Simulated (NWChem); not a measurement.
# C2HF3 (SMILES FC=C(F)F) at 5 levels

Wanted: a comparison of 5 runs (HF/def2-SVP, HF/pcseg-1, PBE0/def2-SVP, B3LYP/6-311G**, r2SCAN/def2-SVPD) of C2HF3. 

The results are computed with NWChem 7.3.0.

### 1 The structure to begin with

C2HF3: 6 atoms, total charge 0, spin state singlet. As SMILES, `FC=C(F)F`. Geometry: relaxed at PBE0-D4/def2-TZVP.

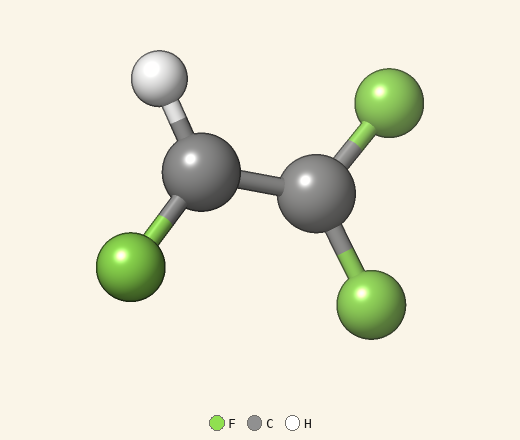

The structure, seen from a chosen angle (fluorine green, carbon grey, hydrogen white).

### 2 Energy and gradient at HF/def2-SVP (run 1)

run.py reads:

```python
from ase import Atoms
from ase.calculators.nwchem import NWChem

atoms = Atoms(['F', 'C', 'C', 'F', 'F', 'H'], positions=[
    [-0.886000, -0.775600, 1.311900],
    [-0.353300, 0.181600, 0.553600],
    [0.342700, -0.121300, -0.526600],
    [0.577800, -1.334100, -0.955300],
    [0.885500, 0.787000, -1.303100],
    [-0.524600, 1.198400, 0.873400],
])

calc = NWChem(
    label='work',
    theory='scf',
    memory='2200 mb',
    basis='def2-SVP',
    basispar='spherical bse',
    scf={'nopen': '0', 'rhf': None, 'thresh': '1e-08', 'maxiter': '80'},
)
atoms.calc = calc

forces = atoms.get_forces()
e = atoms.get_potential_energy()
print(f"E = {e:.6f} eV")
print("forces (eV/A):")
for s, f in zip(atoms.symbols, forces):
    print(f"{s:2s} {f[0]:10.5f} {f[1]:10.5f} {f[2]:10.5f}")
print("dipole (e A):", atoms.get_dipole_moment().round(4))
```

Launch:

```bash
$ export ASE_NWCHEM_COMMAND="nwchem PREFIX.nwi > PREFIX.nwo"
$ python run.py
```

Output:

```text
E = -10184.552954 eV
forces (eV/A):
F     0.33178    0.57546   -0.47334
C     0.15164   -0.60853   -0.26791
C     0.06664   -0.08243   -0.10562
F    -0.14640    0.97090    0.27943
F    -0.41492   -0.73909    0.59063
H     0.01126   -0.11632   -0.02324
dipole (e A): [-0.026   0.3182  0.0579]
```

The calculator wrote work.nwi:

```
title "work"

permanent_dir work

scratch_dir work

start work

geometry units angstrom nocenter noautosym noautoz
  F  -8.8600000000000001e-01 -7.7559999999999996e-01 1.3119000000000001e+00
  C  -3.5330000000000000e-01 1.8160000000000001e-01 5.5359999999999998e-01
  C  3.4270000000000000e-01 -1.2130000000000001e-01 -5.2659999999999996e-01
  F  5.7779999999999998e-01 -1.3341000000000001e+00 -9.5530000000000004e-01
  F  8.8549999999999995e-01 7.8700000000000003e-01 -1.3030999999999999e+00
  H  -5.2459999999999996e-01 1.1983999999999999e+00 8.7339999999999995e-01
end

memory 2200 mb

basis spherical bse noprint
   * library def2-SVP
end

scf
  nopen 0
  rhf
  thresh 1e-08
  maxiter 80
end

task scf gradient
```

work.nwo:

```text
Northwest Computational Chemistry Package (NWChem) 7.3.0
             --------------------------------------------------------

           Job information
           ---------------

    nwchem branch   = 7.3.0
    use scalapack   = T
    input           = work.nwi
    prefix          = work.
    data base       = work/work.db
    status          = startup
    nproc           =        1

           Memory information
           ------------------

[... 5 lines left out ...]
    hardfail = no
[... 120 lines left out ...]
 Total energy =    -375.387968
[... 8 lines left out ...]
         Quadratically convergent ROHF
[... 15 lines left out ...]
       Final RHF  results
[... 4 lines left out ...]
      Two-electron energy =    316.837831159716
[... 39 lines left out ...]
                       ROHF Final Molecular Orbital Analysis
[... 230 lines left out ...]
                 ----------------------------------------
                 |  Time  |  1-e(secs)   |  2-e(secs)   |
                 ----------------------------------------
                 |  CPU   |       0.01   |       2.02   |
                 ----------------------------------------
                 |  WALL  |       0.01   |       2.02   |
                 ----------------------------------------

 Task  times  cpu:       13.6s     wall:       13.6s
 Total times  cpu:       13.6s     wall:       13.6s
```

Wall time 15 s (1 thread of Intel Xeon Platinum 8259CL at 2.50GHz (Skylake/Cascade Lake), shared host); peak memory 0.1 GiB.

### 3 Energy and forces at HF/pcseg-1 (run 2)

test.nw reads:

```
start test
memory 2200 mb
geometry units angstroms noautosym nocenter noautoz
 F     -0.886000    -0.775600     1.311900
 C     -0.353300     0.181600     0.553600
 C      0.342700    -0.121300    -0.526600
 F      0.577800    -1.334100    -0.955300
 F      0.885500     0.787000    -1.303100
 H     -0.524600     1.198400     0.873400
end
basis spherical bse
 * library pcseg-1
end
scf
 thresh 1e-08
 maxiter 80
end
task scf gradient
```

Launch:

```bash
$ nwchem test.nw > test.out
```

Output:

```text
[...]
  functions       =    75
[...]
  wavefunction    = RHF
[...]
         Total SCF energy =   -374.461831595837
      One-electron energy =   -865.118558105722
      Two-electron energy =    316.682779192907
 Nuclear repulsion energy =    173.973947316977
        Time for solution =     16.8s
[...]
                         RHF ENERGY GRADIENTS
    atom               coordinates                        gradient
                 x          y          z           x          y          z
   1 F      -1.674297  -1.465671   2.479132   -0.004300  -0.006669   0.006180
   2 C      -0.667640   0.343174   1.046152   -0.009304   0.003392   0.014427
   3 C       0.647609  -0.229224  -0.995130    0.006956  -0.000273  -0.010652
   4 F       1.091884  -2.521083  -1.805255    0.001674  -0.013901  -0.003357
   5 F       1.673352   1.487214  -2.462502    0.005575   0.010499  -0.007903
   6 H      -0.991350   2.264648   1.650487   -0.000602   0.006952   0.001305
[...]
```

It took 21 s on 1 thread of Intel Xeon Platinum 8259CL at 2.50GHz (Skylake/Cascade Lake), shared host; peak memory 0.1 GiB.

Runs 3 to 4 aren't shown in full; the table further down has their settings and results.

### 4 Energy and forces at r2SCAN/def2-SVPD (run 5)

run.py reads:

```python
from ase import Atoms
from ase.calculators.nwchem import NWChem

system = Atoms(['F', 'C', 'C', 'F', 'F', 'H'], positions=[
    [-0.886000, -0.775600, 1.311900],
    [-0.353300, 0.181600, 0.553600],
    [0.342700, -0.121300, -0.526600],
    [0.577800, -1.334100, -0.955300],
    [0.885500, 0.787000, -1.303100],
    [-0.524600, 1.198400, 0.873400],
])

calc = NWChem(
    label='c2hf3',
    theory='dft',
    memory='2200 mb',
    basis='def2-SVPD',
    basispar='spherical bse',
    dft={'xc': 'r2scan', 'mult': '1', 'grid': 'fine', 'convergence': 'energy 1e-08', 'iterations': '100', 'mulliken': None},
)
system.calc = calc

forces = system.get_forces()
print(f"energy = {system.get_potential_energy():.6f} eV")
print("forces (eV/A):")
for s, f in zip(system.symbols, forces):
    print(f"{s:2s} {f[0]:10.5f} {f[1]:10.5f} {f[2]:10.5f}")
print("dipole (e A):", system.get_dipole_moment().round(4))
```

Launch:

```bash
$ export ASE_NWCHEM_COMMAND="nwchem PREFIX.nwi > PREFIX.nwo"
$ python run.py
```

Output:

```text
energy = -10227.488448 eV
forces (eV/A):
F    -0.13457   -0.27680    0.18959
C    -0.26236    0.15715    0.40886
C     0.22631   -0.10171   -0.35085
F     0.05708   -0.37898   -0.10891
F     0.16630    0.28339   -0.23788
H    -0.05276    0.31691    0.09919
dipole (e A): [-0.0196  0.2457  0.0441]
```

The calculator wrote c2hf3.nwi:

```
title "c2hf3"

permanent_dir c2hf3

scratch_dir c2hf3

start c2hf3

geometry units angstrom nocenter noautosym noautoz
  F  -8.8600000000000001e-01 -7.7559999999999996e-01 1.3119000000000001e+00
  C  -3.5330000000000000e-01 1.8160000000000001e-01 5.5359999999999998e-01
  C  3.4270000000000000e-01 -1.2130000000000001e-01 -5.2659999999999996e-01
  F  5.7779999999999998e-01 -1.3341000000000001e+00 -9.5530000000000004e-01
  F  8.8549999999999995e-01 7.8700000000000003e-01 -1.3030999999999999e+00
  H  -5.2459999999999996e-01 1.1983999999999999e+00 8.7339999999999995e-01
end

memory 2200 mb

basis spherical bse noprint
   * library def2-SVPD
end

dft
  xc r2scan
  mult 1
  grid fine
  convergence energy 1e-08
  iterations 100
  mulliken
end

task dft gradient
```

c2hf3.nwo:

```text
Northwest Computational Chemistry Package (NWChem) 7.3.0
             --------------------------------------------------------

           Job information
           ---------------

    nwchem branch   = 7.3.0
    use scalapack   = T
    input           = c2hf3.nwi
    prefix          = c2hf3.
    data base       = c2hf3/c2hf3.db
    status          = startup
    nproc           =        1

           Memory information
           ------------------

[... 5 lines left out ...]
    hardfail = no
[... 100 lines left out ...]
  convergence criterion.
[... 39 lines left out ...]
          Spatial weights used:  Erf1
[... 32 lines left out ...]
 1-e energy   =    -864.152969
[... 45 lines left out ...]
           Coulomb energy =      357.672451910683
[... 901 lines left out ...]
          Convergence on density requested:  1.00D-05
[... 25 lines left out ...]
          total energy or number of iterations.
[... 37 lines left out ...]
                 ----------------------------------------
                 |  Time  |  1-e(secs)   |  2-e(secs)   |
                 ----------------------------------------
                 |  CPU   |       0.02   |      10.69   |
                 ----------------------------------------
                 |  WALL  |       0.02   |      10.69   |
                 ----------------------------------------

 Task  times  cpu:       71.4s     wall:       71.4s
 Total times  cpu:       71.4s     wall:       71.4s
```

Wall time 73 s (1 thread of Intel Xeon Platinum 8259CL at 2.50GHz (Skylake/Cascade Lake), shared host); peak memory 0.12 GiB.

### 5 All runs side by side

```tsv
run	level	iteration cap	module	energy (Eh)	dipole moment (D)	HOMO energy (eV)	LUMO energy (eV)	wall time
1	HF/def2-SVP	80	scf	-374.275421	1.56	-10.81	4.87	15 s
2	HF/pcseg-1	80	scf	-374.461832	1.60	-10.87	4.64	21 s
3	PBE0/def2-SVP	100	dft	-375.626966	1.21	–	–	39 s
4	B3LYP/6-311G**	100	dft	-376.391785	1.23	-7.22	0.46	31 s
5	r2SCAN/def2-SVPD	100	dft	-375.853271	1.20	-6.59	-0.41	73 s
```

### 6 What came out

```
                       quantity          value
            run 5: total energy  -375.85327 Eh
           run 5: dipole moment         1.20 D
             run 5: HOMO energy       -6.59 eV
             run 5: LUMO energy       -0.41 eV
           run 5: HOMO–LUMO gap        6.18 eV
run 5: largest force on an atom     0.511 eV/Å
```

What this shows: The dipole moment (its size) runs from 1.20 D (r2SCAN/def2-SVPD) to 1.60 D (HF/pcseg-1). The two ends differ in method and basis. Over runs 1, 2, 4, 5 the HOMO–LUMO gap runs from 6.18 eV (r2SCAN/def2-SVPD) to 15.68 eV (HF/def2-SVP). Totals of different functionals can't be ranked against each other. All runs together took 3 min, the longest 73 s.
